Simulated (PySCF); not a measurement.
**NMR shielding calculation, with input and output: C8H3FN2**

System: C8H3FN2.
Method: GIAO PBE0/6-31G* NMR shielding, non-relativistic, gas phase (PySCF 2.14.0).

The geometry comes from this level: GFN2-xTB. Figures and captions count atoms from 1; the log counts them from 0 in places.

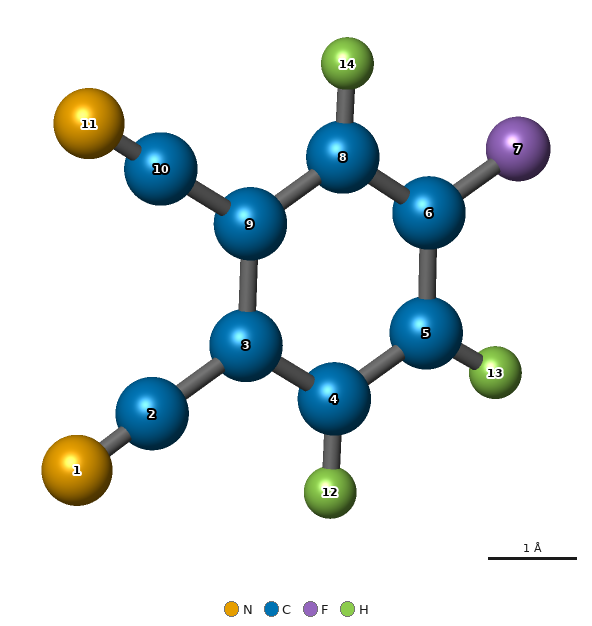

Figure 1. The structure (ball-and-stick view, seen at a tilt; atoms are numbered from 1 in the order of the input). Bond lengths as drawn: C–C 1.38 to 1.42 Å, C–F 1.34 Å, C–H 1.08 Å and C–N 1.14 to 1.15 Å.

**Input**
```
{"job": {"xc": "PBE0", "basis": "6-31G*", "kind": "nmr", "pop": true}, "charge": 0, "multiplicity": 1}
N      3.195680    -1.343711    -0.641541
C      2.131753    -0.974237    -0.434668
C      0.807556    -0.542791    -0.180079
C     -0.223249    -1.476660    -0.087719
C     -1.517336    -1.061645     0.160155
C     -1.772016     0.293573     0.314887
F     -3.028261     0.693854     0.555046
C     -0.773432     1.246738     0.229744
C      0.528954     0.825781    -0.019853
C      1.572955     1.779261    -0.111940
N      2.407244     2.559849    -0.183922
H      0.000624    -2.525140    -0.212071
H     -2.327989    -1.768752     0.234965
H     -1.003160     2.293407     0.354830
```

The first line tells a small driver script what to run in PySCF; the rest is the geometry in Å.

Machine: 1 CPU thread, shared host.

Command:
```bash
OMP_NUM_THREADS=1 python <driver script> task.json out
```

**What the program printed**
```
coarse grid: 13760 points
cycle   1  E = -515.3355636510  dE =  2.202e+00  |g| = 7.099e-01  |ddm| = 4.723e+00
cycle   2  E = -514.9231106007  dE =  4.125e-01  |g| = 1.542e+00  |ddm| = 2.345e+00
cycle   3  E = -515.4423133727  dE = -5.192e-01  |g| = 2.057e-01  |ddm| = 1.691e+00
cycle   4  E = -515.4501922807  dE = -7.879e-03  |g| = 8.074e-02  |ddm| = 2.230e-01
cycle   5  E = -515.4515085946  dE = -1.316e-03  |g| = 2.264e-02  |ddm| = 8.903e-02
cycle   6  E = -515.4516357428  dE = -1.271e-04  |g| = 6.212e-03  |ddm| = 2.878e-02
cycle   7  E = -515.4516465454  dE = -1.080e-05  |g| = 1.273e-03  |ddm| = 8.517e-03
cycle   8  E = -515.4516468609  dE = -3.155e-07  |g| = 6.603e-04  |ddm| = 1.817e-03
final grid: 139368 points
cycle   9  E = -515.3718941205  dE = -3.632e-05  |g| = 7.794e-03  |ddm| = 3.576e-02
cycle  10  E = -515.3718854130  dE =  8.708e-06  |g| = 1.074e-02  |ddm| = 1.849e-02
cycle  11  E = -515.3719077976  dE = -2.238e-05  |g| = 1.601e-03  |ddm| = 1.103e-02
cycle  12  E = -515.3719082315  dE = -4.339e-07  |g| = 7.808e-04  |ddm| = 2.169e-03
cycle  13  E = -515.3719083631  dE = -1.316e-07  |g| = 1.111e-04  |ddm| = 7.573e-04
cycle  14  E = -515.3719083645  dE = -1.409e-09  |g| = 7.604e-05  |ddm| = 1.669e-04
cycle  15  E = -515.3719083658  dE = -1.261e-09  |g| = 2.729e-05  |ddm| = 8.792e-05
cycle  16  E = -515.3719083659  dE = -1.456e-10  |g| = 9.415e-06  |ddm| = 3.030e-05
```

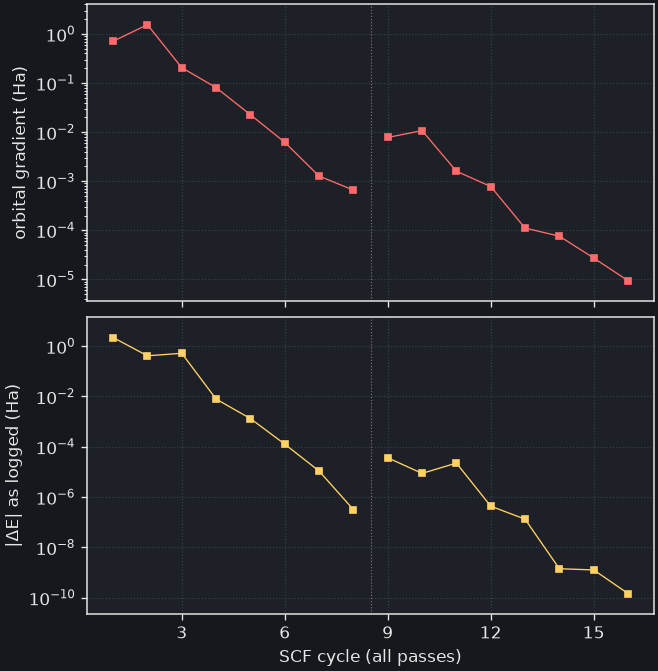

Figure 2. Convergence of the self-consistent field: orbital gradient and size of the energy change against the SCF cycle. The dotted line marks the change from a coarse to the final integration grid. The first 8 cycles use a coarse grid, the final grid takes over at cycle 9, and the field converges after 16 cycles in all.

```
converged SCF energy = -515.3719083659

GIAO shielding tensors (ppm)
atom      isotropic    diamagn.    paramagn.     s11        s22        s33       span
  0 N      -20.837     343.997    -364.834   -161.421   -139.048    237.958    399.379
  1 C       90.063     259.286    -169.222    -16.279     -4.799    291.268    307.547
  2 C       87.049     253.699    -166.650     -0.661     83.615    178.192    178.853
  3 C       64.840     258.276    -193.436    -28.659     42.267    180.914    209.573
  4 C       80.735     259.775    -179.039      4.256     57.154    180.797    176.542
  5 C       36.618     249.961    -213.343    -39.839     44.492    105.202    145.041
  6 F      287.760     471.032    -183.272    199.882    281.631    381.765    181.883
  7 C       78.579     260.333    -181.753      3.431     55.162    177.145    173.714
  8 C       80.318     254.047    -173.728     -9.222     76.614    173.563    182.785
  9 C       90.346     259.134    -168.788    -15.645     -5.158    291.841    307.486
 10 N      -23.407     343.746    -367.153   -158.903   -147.514    236.197    395.100
 11 H       24.566      28.421      -3.854     20.965     24.372     28.361      7.396
 12 H       25.157      27.864      -2.707     21.699     25.725     28.046      6.348
 13 H       25.078      28.730      -3.653     21.387     24.918     28.928      7.541
```

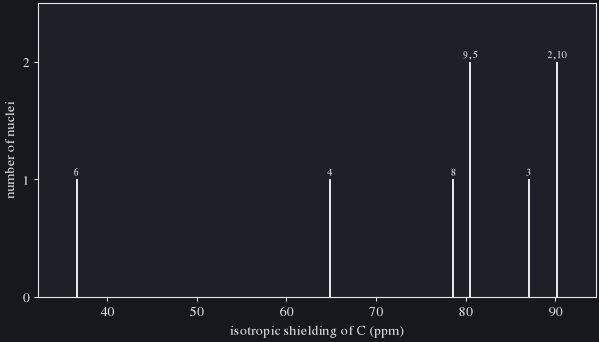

Figure 3. Isotropic shieldings of the carbon nuclei in this fixed geometry, labelled by atom number; shielding grows to the right, so chemical shift grows to the left. The least shielded is C6 (36.6 ppm), the most shielded C10 (90.3 ppm).

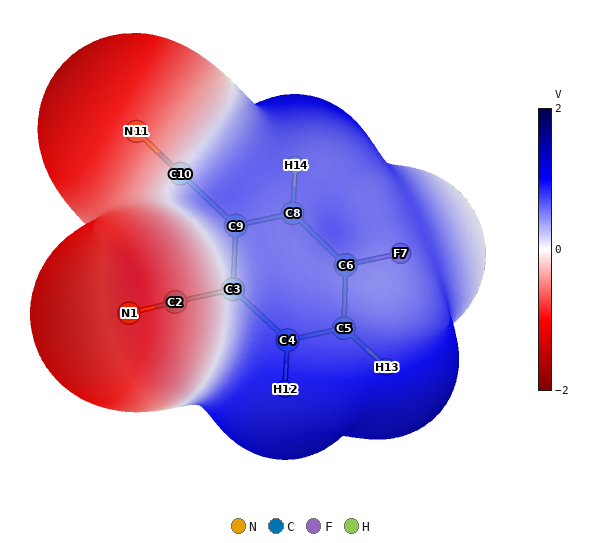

Figure 4. The electrostatic potential painted on the density surface at 0.001 e/bohr³, seen at a tilt; the colour scale runs from red (negative) to blue (positive).

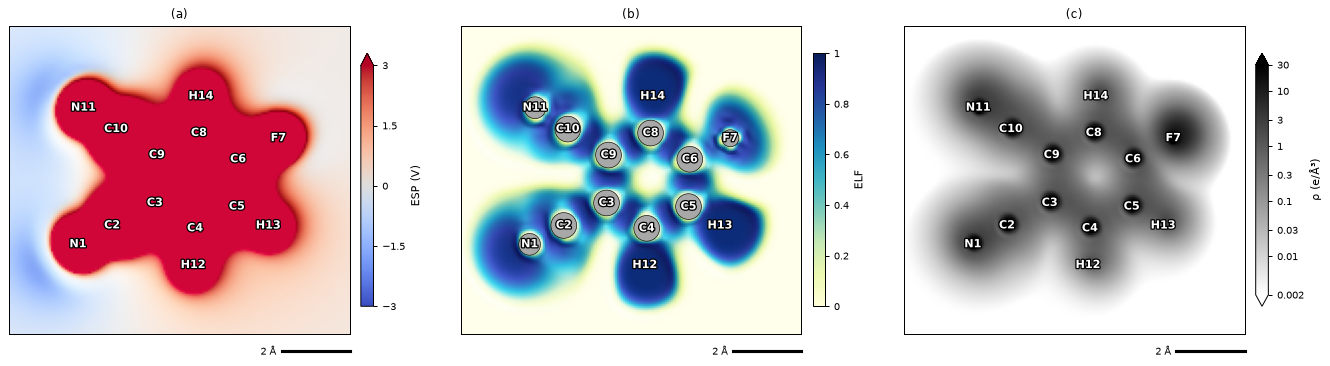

Figure 5. (a) molecular electrostatic potential; (b) electron localisation function; (c) electron density on the molecular plane. Grey discs, where drawn, cover atomic cores. The plane passes through N, C, F and H nuclei. C–C (1.38 Å): ρ at the midpoint is about 2.1 e/Å³; the ELF peaks at about 0.95 between the atoms (localised, shared-pair bonding). C–H (1.08 Å): ρ at the midpoint is about 2 e/Å³; the ELF climbs to about 1 towards the hydrogen, as it does in any bond to H; a covalent bond by its length.

**Summary**

- outcome: converged
- total energy: −515.371908 hartree
- HOMO: −8.05 eV
- LUMO: −2.33 eV
- dipole moment: 5.95 D
- isotropic shielding, N: −23.4 to −20.8 ppm
- isotropic shielding, C: 36.6 to 90.3 ppm
- isotropic shielding, F: 287.8 ppm
- isotropic shielding, H: 24.6 to 25.2 ppm
- wall time: 52 s
- peak memory: 0.76 GiB

Hardware used: one thread of Arm Neoverse N1. The machine was shared with other jobs.
